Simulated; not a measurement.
# BClFH4N: reaction (ligand exchange), part 3 of 4

Aim: the minimum-energy path and barrier of the reaction (ligand exchange). The ends are relaxed first, then joined by a nudged elastic band. Meant to form: B1–N5, H8–Cl2; to break: B1–Cl2, H8–N5. The start is a guess near the saddle point, from which both ends are pulled out.

RKS BHLYP-D4/6-31G*. The steps go on from the part before.

## 4. Relaxing end B

It starts where the restrained run ended.

input.yaml reads:

```yaml
crystal:
  periodic: [false, false, false]
  atoms:
    - { symbol: B, position_ang: [0.095838, -0.515786, -0.21802] }
    - { symbol: Cl, position_ang: [-0.246129, 0.453265, 2.674495] }
    - { symbol: H, position_ang: [1.079438, 0.134905, -0.307871] }
    - { symbol: F, position_ang: [-1.076402, -0.028185, -0.571918] }
    - { symbol: "N", position_ang: [0.145997, -1.898016, 0.286824] }
    - { symbol: H, position_ang: [-0.651269, -2.501548, 0.208352] }
    - { symbol: H, position_ang: [1.017773, -2.379696, 0.386219] }
    - { symbol: H, position_ang: [-0.145947, -0.793737, 2.231419] }
basis:
  gaussian: { orbitals: "6-31G*" }
hamiltonian:
  xc: { name: BHLYP }
  dispersion: d4
relax:
  f_tol: 0.03
  max_steps: 50
output:
  orbitals: {}
```

The run is started by

```bash
$ dft run input.yaml --threads 2 --pin off --max-ram 3072MiB --backend cpu --events-out ev --progress --plain --runs-dir out
```

The log of the run:

```text
Warning: RAYON_NUM_THREADS=2 ignored (pool sized by the plan → 2); use --threads N
The last accepted step is kept in <dir> (removed where the run ends without a failure and the disk answers)
Engine: dft, x86_64-unknown-linux-gnu
Functional definition: BHLYP
  parameter a = 0.5
  exchange = (1 - a)*b88_x + a*exact_x
  correlation = lyp_c
783 factors; integrals over basis functions are off by at most 3.4e-4 eV
mean field evaluation 1: about -17467.2389 eV, gradient 4.3e1 eV
mean field evaluation 2: about -17467.5113 eV, gradient 4.1e1 eV
mean field evaluation 4: about -17470.6567 eV, gradient 1.0e0 eV
mean field evaluation 8: about -17470.6894 eV, gradient 2.1e-2 eV
mean field -17470.68936158 eV, -642.0359919794 hartree, gradient 2.5e-5 eV, S^2 0.000000; 0 other end points of the search recorded, 0 dependent functions left out
the calculation of the forces begins
reference -17470.68950219 eV, -642.0359971469 hartree; 21, 21 occupied and 51, 51 virtual orbitals, 783 factors
relax step   1: F+E_penalty+E_count = -17470.82118878 eV  Δ(F+E_penalty+E_count) = +0.000e0 eV  max|allowed force component| = 2.279e0 eV/Å  Δτ_max = 0.0000 Å  (24 SCF iters, accepted)
these checks for a lower state are left out or cut short: starts, cluster_reference, orbital_swaps, neighbouring_geometries, increment
783 factors; integrals over basis functions are off by at most 3.3e-4 eV
mean field evaluation 16: about -17470.5392 eV, gradient 6.8e0 eV
mean field -17470.80512473 eV, -642.0402461967 hartree, gradient 6.0e-6 eV, S^2 0.000000; 0 other end points of the search recorded, 0 dependent functions left out
the calculation of the forces begins
reference -17470.80526754 eV, -642.0402514448 hartree; 21, 21 occupied and 51, 51 virtual orbitals, 783 factors
relax step   2: F+E_penalty+E_count = -17470.93087126 eV  Δ(F+E_penalty+E_count) = -1.097e-1 eV  max|allowed force component| = 1.068e0 eV/Å  Δτ_max = 0.1947 Å  (29 SCF iters, accepted)
these checks for a lower state are left out or cut short: starts, cluster_reference, orbital_swaps, neighbouring_geometries, increment
783 factors; integrals over basis functions are off by at most 3.4e-4 eV
mean field -17470.81126328 eV, -642.0404717843 hartree, gradient 8.0e-6 eV, S^2 0.000000; 0 other end points of the search recorded, 0 dependent functions left out
the calculation of the forces begins
reference -17470.81140768 eV, -642.0404770910 hartree; 21, 21 occupied and 51, 51 virtual orbitals, 783 factors
relax step   3: F+E_penalty+E_count = -17470.93204077 eV  Δ(F+E_penalty+E_count) = -1.170e-3 eV  max|allowed force component| = 1.392e0 eV/Å  Δτ_max = 0.1932 Å  (30 SCF iters, accepted)
these checks for a lower state are left out or cut short: starts, cluster_reference, orbital_swaps, neighbouring_geometries, increment
783 factors; integrals over basis functions are off by at most 3.5e-4 eV
mean field evaluation 32: about -17470.8897 eV, gradient 1.6e-1 eV
mean field -17470.88980043 eV, -642.0433579715 hartree, gradient 7.4e-6 eV, S^2 0.000000; 0 other end points of the search recorded, 0 dependent functions left out
the calculation of the forces begins
reference -17470.88994531 eV, -642.0433632955 hartree; 21, 21 occupied and 51, 51 virtual orbitals, 783 factors
relax step   4: F+E_penalty+E_count = -17471.01113545 eV  Δ(F+E_penalty+E_count) = -7.909e-2 eV  max|allowed force component| = 8.275e-1 eV/Å  Δτ_max = 0.1244 Å  (29 SCF iters, accepted)
these checks for a lower state are left out or cut short: starts, cluster_reference, orbital_swaps, neighbouring_geometries, increment
783 factors; integrals over basis functions are off by at most 4.1e-4 eV
mean field -17470.91989953 eV, -642.0444640929 hartree, gradient 5.9e-6 eV, S^2 0.000000; 0 other end points of the search recorded, 0 dependent functions left out
the calculation of the forces begins
reference -17470.92004577 eV, -642.0444694670 hartree; 21, 21 occupied and 51, 51 virtual orbitals, 783 factors
relax step   5: F+E_penalty+E_count = -17471.03844546 eV  Δ(F+E_penalty+E_count) = -2.731e-2 eV  max|allowed force component| = 7.769e-1 eV/Å  Δτ_max = 0.1945 Å  (29 SCF iters, accepted)
these checks for a lower state are left out or cut short: starts, cluster_reference, orbital_swaps, neighbouring_geometries, increment
783 factors; integrals over basis functions are off by at most 4.2e-4 eV
mean field -17470.93559476 eV, -642.0450408819 hartree, gradient 2.7e-5 eV, S^2 0.000000; 0 other end points of the search recorded, 0 dependent functions left out
the calculation of the forces begins
reference -17470.93574082 eV, -642.0450462494 hartree; 21, 21 occupied and 51, 51 virtual orbitals, 783 factors
relax step   6: F+E_penalty+E_count = -17471.05426948 eV  Δ(F+E_penalty+E_count) = -1.582e-2 eV  max|allowed force component| = 6.381e-1 eV/Å  Δτ_max = 0.0385 Å  (29 SCF iters, accepted)
these checks for a lower state are left out or cut short: starts, cluster_reference, orbital_swaps, neighbouring_geometries, increment
783 factors; integrals over basis functions are off by at most 4.2e-4 eV
mean field -17470.94702494 eV, -642.0454609333 hartree, gradient 5.4e-6 eV, S^2 0.000000; 0 other end points of the search recorded, 0 dependent functions left out
the calculation of the forces begins
reference -17470.94717153 eV, -642.0454663204 hartree; 21, 21 occupied and 51, 51 virtual orbitals, 783 factors
relax step   7: F+E_penalty+E_count = -17471.06354029 eV  Δ(F+E_penalty+E_count) = -9.271e-3 eV  max|allowed force component| = 3.606e-1 eV/Å  Δτ_max = 0.0746 Å  (29 SCF iters, accepted)
these checks for a lower state are left out or cut short: starts, cluster_reference, orbital_swaps, neighbouring_geometries, increment
783 factors; integrals over basis functions are off by at most 4.4e-4 eV
mean field evaluation 64: about -17470.9547 eV, gradient 5.9e-6 eV
mean field -17470.95474377 eV, -642.0457445950 hartree, gradient 5.9e-6 eV, S^2 0.000000; 0 other end points of the search recorded, 0 dependent functions left out
the calculation of the forces begins
reference -17470.95489089 eV, -642.0457500017 hartree; 21, 21 occupied and 51, 51 virtual orbitals, 783 factors
relax step   8: F+E_penalty+E_count = -17471.06981379 eV  Δ(F+E_penalty+E_count) = -6.273e-3 eV  max|allowed force component| = 6.593e-2 eV/Å  Δτ_max = 0.0716 Å  (29 SCF iters, accepted)
these checks for a lower state are left out or cut short: starts, cluster_reference, orbital_swaps, neighbouring_geometries, increment
783 factors; integrals over basis functions are off by at most 4.5e-4 eV
mean field -17470.95664698 eV, -642.0458145367 hartree, gradient 1.0e-5 eV, S^2 0.000000; 0 other end points of the search recorded, 0 dependent functions left out
the calculation of the forces begins
reference -17470.95679394 eV, -642.0458199375 hartree; 21, 21 occupied and 51, 51 virtual orbitals, 783 factors
relax step   9: F+E_penalty+E_count = -17471.07180803 eV  Δ(F+E_penalty+E_count) = -1.994e-3 eV  max|allowed force component| = 1.295e-1 eV/Å  Δτ_max = 0.1107 Å  (28 SCF iters, accepted)
these checks for a lower state are left out or cut short: starts, cluster_reference, orbital_swaps, neighbouring_geometries, increment
783 factors; integrals over basis functions are off by at most 4.5e-4 eV
mean field -17470.95821129 eV, -642.0458720241 hartree, gradient 2.7e-5 eV, S^2 0.000000; 0 other end points of the search recorded, 0 dependent functions left out
the calculation of the forces begins
reference -17470.95835826 eV, -642.0458774253 hartree; 21, 21 occupied and 51, 51 virtual orbitals, 783 factors
relax step  10: F+E_penalty+E_count = -17471.07279582 eV  Δ(F+E_penalty+E_count) = -9.878e-4 eV  max|allowed force component| = 4.346e-2 eV/Å  Δτ_max = 0.0477 Å  (28 SCF iters, accepted)
these checks for a lower state are left out or cut short: starts, cluster_reference, orbital_swaps, neighbouring_geometries, increment
783 factors; integrals over basis functions are off by at most 4.6e-4 eV
mean field -17470.95928861 eV, -642.0459116147 hartree, gradient 5.9e-6 eV, S^2 0.000000; 0 other end points of the search recorded, 0 dependent functions left out
the calculation of the forces begins
reference -17470.95943558 eV, -642.0459170158 hartree; 21, 21 occupied and 51, 51 virtual orbitals, 783 factors
relax step  11: F+E_penalty+E_count = -17471.07307945 eV  Δ(F+E_penalty+E_count) = -2.836e-4 eV  max|allowed force component| = 1.105e-1 eV/Å  Δτ_max = 0.0653 Å  (30 SCF iters, accepted)
these checks for a lower state are left out or cut short: starts, cluster_reference, orbital_swaps, neighbouring_geometries, increment
783 factors; integrals over basis functions are off by at most 4.6e-4 eV
mean field -17470.95935748 eV, -642.0459141458 hartree, gradient 5.5e-6 eV, S^2 0.000000; 0 other end points of the search recorded, 0 dependent functions left out
the calculation of the forces begins
reference -17470.95950440 eV, -642.0459195450 hartree; 21, 21 occupied and 51, 51 virtual orbitals, 783 factors
relax step  12: F+E_penalty+E_count = -17471.07339400 eV  Δ(F+E_penalty+E_count) = -3.145e-4 eV  max|allowed force component| = 4.523e-2 eV/Å  Δτ_max = 0.0160 Å  (31 SCF iters, accepted)
these checks for a lower state are left out or cut short: starts, cluster_reference, orbital_swaps, neighbouring_geometries, increment
783 factors; integrals over basis functions are off by at most 4.6e-4 eV
mean field evaluation 96: about -17470.9595 eV, gradient 1.6e-3 eV
mean field -17470.95954069 eV, -642.0459208788 hartree, gradient 2.1e-5 eV, S^2 0.000000; 0 other end points of the search recorded, 0 dependent functions left out
the calculation of the forces begins
reference -17470.95968770 eV, -642.0459262810 hartree; 21, 21 occupied and 51, 51 virtual orbitals, 783 factors
relax step  13: F+E_penalty+E_count = -17471.07342789 eV  Δ(F+E_penalty+E_count) = -3.389e-5 eV  max|allowed force component| = 2.068e-2 eV/Å  Δτ_max = 0.0103 Å  (23 SCF iters, accepted)
783 factors; integrals over basis functions are off by at most 4.6e-4 eV
mean field -17470.95954069 eV, -642.0459208788 hartree, gradient 2.1e-5 eV, S^2 0.000000; 1 other end points of the search recorded, 0 dependent functions left out
the calculation of the forces begins
reference -17470.95968770 eV, -642.0459262810 hartree; 21, 21 occupied and 51, 51 virtual orbitals, 783 factors
Total energy: -17471.07357489 eV, -642.0501115582 hartree
Atom 0 at     0.121058    -0.570921    -0.527821 Å, force    -0.007384     0.020676     0.010049 eV/Å
Atom 1 at    -0.247078    -0.183541     3.362010 Å, force    -0.001448     0.003897     0.012267 eV/Å
Atom 2 at     1.122571     0.001344    -0.799354 Å, force     0.003253    -0.001411    -0.004342 eV/Å
Atom 3 at    -1.023636    -0.180763    -1.067101 Å, force     0.004257    -0.005042    -0.002980 eV/Å
Atom 4 at     0.111210    -1.633592     0.389454 Å, force     0.001479    -0.020219    -0.017842 eV/Å
Atom 5 at    -0.698119    -2.220565     0.489858 Å, force     0.004272     0.003297     0.010271 eV/Å
Atom 6 at     0.964689    -2.075969     0.674115 Å, force    -0.006881     0.003417     0.006431 eV/Å
Atom 7 at    -0.131396    -0.664791     2.168340 Å, force     0.002452    -0.004615    -0.013854 eV/Å
Dipole moment:     0.214006    -0.560186    -0.313998 e Å
```

Run time: 56 s. Hardware: 2 threads of AMD EPYC (Zen 3), shared host; peak memory 0.17 GiB.

Relaxation path:

| step | energy from step 1 (eV) | largest force component (eV/Å) |
| --- | --- | --- |
| 1 | 0.0000 | 2.2793 |
| 2 | -0.1097 | 1.0680 |
| 3 | -0.1109 | 1.3915 |
| 4 | -0.1899 | 0.8275 |
| 5 | -0.2173 | 0.7769 |
| 6 | -0.2331 | 0.6381 |
| 7 | -0.2424 | 0.3606 |
| 8 | -0.2486 | 0.0659 |
| 9 | -0.2506 | 0.1295 |
| 10 | -0.2516 | 0.0435 |
| 11 | -0.2519 | 0.1105 |
| 12 | -0.2522 | 0.0452 |
| 13 | -0.2522 | 0.0207 |

Step 1 is the start.

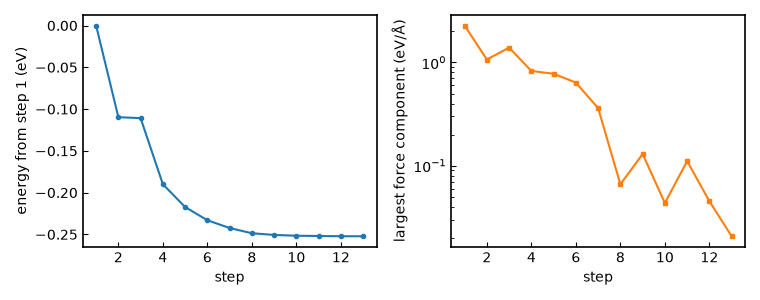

Energy and largest force along the relaxation.

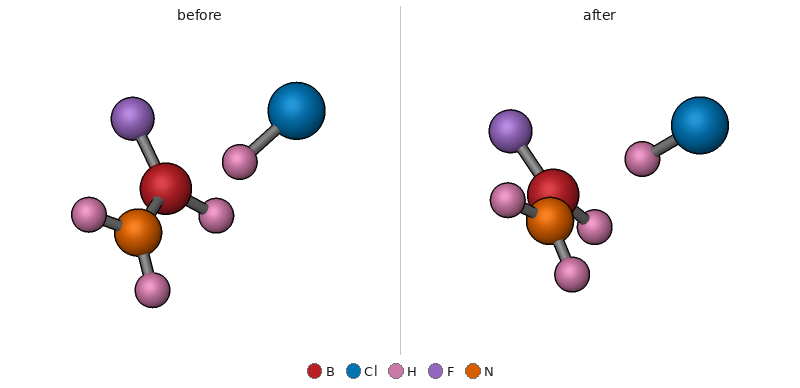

The structure before (left) and after (right), drawn at the same scale.

After: Bond lengths: B1–H3 1.185 Å, B1–F4 1.324 Å, B1–N5 1.404 Å, N5–H6 1.005 Å, N5–H7 1.003 Å, Cl2–H8 1.292 Å. Angles: H3–B1–F4 119.7°, H3–B1–N5 121.4°, F4–B1–N5 118.9°, B1–N5–H6 120.9°, B1–N5–H7 120.9°, H6–N5–H7 113.5°.

## 5. Nudged elastic band

crystal.atoms is end A as relaxed above, and neb.final_atoms is end B, turned to lie on A. With 9 inner images the band has 11 in all. The start path is listed, through a guess of the saddle.

input.yaml reads:

```yaml
crystal:
  periodic: [false, false, false]
  atoms:
    - { symbol: B, position_ang: [0.009117, -0.192426, 0.238056] }
    - { symbol: Cl, position_ang: [0.220689, 0.790169, 1.806366] }
    - { symbol: H, position_ang: [0.931582, -0.05347, -0.507721] }
    - { symbol: F, position_ang: [-1.234539, -0.08022, -0.303257] }
    - { symbol: "N", position_ang: [0.069888, -1.748968, 0.774437] }
    - { symbol: H, position_ang: [-0.066774, -2.395704, 0.007407] }
    - { symbol: H, position_ang: [0.955277, -1.949422, 1.219811] }
    - { symbol: H, position_ang: [-0.665941, -1.898759, 1.454401] }
basis:
  gaussian: { orbitals: "6-31G*" }
hamiltonian:
  xc: { name: BHLYP }
  dispersion: d4
neb:
  order_check: false
  images: 9
  f_tol: 0.05
  max_iterations: 60
  final_atoms:
    - { symbol: B, position_ang: [0.07646069, -0.62298845, -0.54660389] }
    - { symbol: Cl, position_ang: [-0.30102859, -0.06826186, 3.32200734] }
    - { symbol: H, position_ang: [1.01490835, 0.02938773, -0.85960069] }
    - { symbol: F, position_ang: [-1.104775, -0.37582691, -1.09154789] }
    - { symbol: "N", position_ang: [0.17756632, -1.6314982, 0.42470749] }
    - { symbol: H, position_ang: [-0.56937352, -2.28873315, 0.56525923] }
    - { symbol: H, position_ang: [1.07237925, -1.97252925, 0.72163061] }
    - { symbol: H, position_ang: [-0.14683852, -0.59834992, 2.15364779] }
  initial_path:
    images:
      - { positions_ang: [[0.009117, -0.192426, 0.238056], [0.220689, 0.790169, 1.806366], [0.931582, -0.05347, -0.507721], [-1.234539, -0.08022, -0.303257], [0.069888, -1.748968, 0.774437], [-0.066774, -2.395704, 0.007407], [0.955277, -1.949422, 1.219811], [-0.665941, -1.898759, 1.454401]] }
      - { positions_ang: [[-0.00592764, -0.15745775, 0.18628868], [0.1765407, 0.63968091, 1.88260069], [0.93422003, -0.03877303, -0.53565914], [-1.23300996, -0.08264217, -0.37154356], [0.07973618, -1.7491986, 0.73971331], [-0.12839867, -2.42587331, 0.0270739], [0.90810312, -1.94882566, 1.26629638], [-0.51196476, -1.7657104, 1.49472975]] }
      - { positions_ang: [[-0.02097227, -0.12248949, 0.13452136], [0.13239241, 0.48919283, 1.95883537], [0.93685806, -0.02407607, -0.56359728], [-1.23148092, -0.08506435, -0.43983013], [0.08958436, -1.74942919, 0.70498962], [-0.19002334, -2.45604261, 0.04674079], [0.86092924, -1.94822932, 1.31278177], [-0.35798852, -1.6326618, 1.5350585]] }
      - { positions_ang: [[-0.03601691, -0.08752124, 0.08275404], [0.08824411, 0.33870474, 2.03507006], [0.93949608, -0.0093791, -0.59153542], [-1.22995188, -0.08748652, -0.50811669], [0.09943254, -1.74965979, 0.67026593], [-0.25164801, -2.48621192, 0.06640769], [0.81375536, -1.94763298, 1.35926715], [-0.20401228, -1.49961319, 1.57538725]] }
      - { positions_ang: [[-0.05106155, -0.05255299, 0.03098672], [0.04409581, 0.18821666, 2.11130474], [0.94213411, 0.00531787, -0.61947356], [-1.22842285, -0.0899087, -0.57640326], [0.10928072, -1.74989039, 0.63554224], [-0.31327268, -2.51638122, 0.08607459], [0.76658148, -1.94703664, 1.40575253], [-0.05003604, -1.36656459, 1.61571599]] }
      - { positions_ang: [[-0.06610618, -0.01758473, -0.0207806], [-5.248e-05, 0.03772857, 2.18753943], [0.94477214, 0.02001483, -0.6474117], [-1.22689381, -0.09233087, -0.64468982], [0.11912889, -1.75012098, 0.60081855], [-0.37489735, -2.54655053, 0.10574149], [0.71940759, -1.9464403, 1.45223792], [0.1039402, -1.23351599, 1.65604474]] }
      - { positions_ang: [[-0.03759281, -0.13866548, -0.12594526], [-0.0602477, 0.01653049, 2.41443301], [0.95879938, 0.02188941, -0.6898495], [-1.20247005, -0.14903008, -0.73406143], [0.13081638, -1.72639643, 0.56559634], [-0.41379259, -2.49498705, 0.19764504], [0.79000193, -1.95165809, 1.30611645], [0.05378445, -1.10648277, 1.75556535]] }
      - { positions_ang: [[-0.00907943, -0.25974622, -0.23110992], [-0.12044293, -0.0046676, 2.64132659], [0.97282663, 0.02376399, -0.7322873], [-1.17804628, -0.20572929, -0.82343305], [0.14250387, -1.70267187, 0.53037412], [-0.45268782, -2.44342358, 0.28954858], [0.86059626, -1.95687588, 1.15999499], [0.00362871, -0.97944956, 1.85508596]] }
      - { positions_ang: [[0.01943394, -0.38082696, -0.33627457], [-0.18063815, -0.02586569, 2.86822018], [0.98685387, 0.02563857, -0.77472509], [-1.15362252, -0.26242849, -0.91280466], [0.15419135, -1.67894731, 0.49515191], [-0.49158305, -2.3918601, 0.38145213], [0.93119059, -1.96209367, 1.01387353], [-0.04652703, -0.85241634, 1.95460657]] }
      - { positions_ang: [[0.04794732, -0.50190771, -0.44143923], [-0.24083337, -0.04706378, 3.09511376], [1.00088111, 0.02751315, -0.81716289], [-1.12919876, -0.3191277, -1.00217627], [0.16587884, -1.65522276, 0.4599297], [-0.53047829, -2.34029662, 0.47335568], [1.00178492, -1.96731146, 0.86775207], [-0.09668277, -0.72538313, 2.05412718]] }
      - { positions_ang: [[0.07646069, -0.62298845, -0.54660389], [-0.30102859, -0.06826186, 3.32200734], [1.01490835, 0.02938773, -0.85960069], [-1.104775, -0.37582691, -1.09154789], [0.17756632, -1.6314982, 0.42470749], [-0.56937352, -2.28873315, 0.56525923], [1.07237925, -1.97252925, 0.72163061], [-0.14683852, -0.59834992, 2.15364779]] }
```

The run is started by

```bash
$ dft run input.yaml --threads 2 --pin off --max-ram 3072MiB --backend cpu --events-out ev --progress --plain --runs-dir out
```

The log of the run, shortened:

```text
Warning: RAYON_NUM_THREADS=2 ignored (pool sized by the plan → 2); use --threads N
[...]
Functional definition: BHLYP
[...]
789 factors; integrals over basis functions are off by at most 3.0e-4 eV
[...]
mean field -17471.55953986 eV, -642.0679704415 hartree, gradient 2.8e-5 eV, S^2 0.000000; 0 other end points of the search recorded, 0 dependent functions left out
[...]
reference -17471.55967388 eV, -642.0679753667 hartree; 21, 21 occupied and 51, 51 virtual orbitals, 789 factors
[...]
Atom 4 at     0.138111    -1.697658     0.661573 Å, force     0.034332     0.002763    -0.027930 eV/Å
Atom 5 at    -0.599919    -2.373863     0.515156 Å, force    -0.012887     0.009440     0.027085 eV/Å
Atom 6 at     1.042746    -2.147029     0.688249 Å, force    -0.003652    -0.002923     0.008855 eV/Å
Atom 7 at    -0.032861    -1.118231     1.660683 Å, force    -0.008692    -0.004619    -0.027903 eV/Å
Dipole moment:     0.384011    -1.235786    -0.952396 e Å
this run last wrote the band of iteration 19 to <dir>
```

It took 9.7 min on 2 threads of AMD EPYC (Zen 3), shared host; peak memory 0.15 GiB.

(Continued in part 4 of 4.)
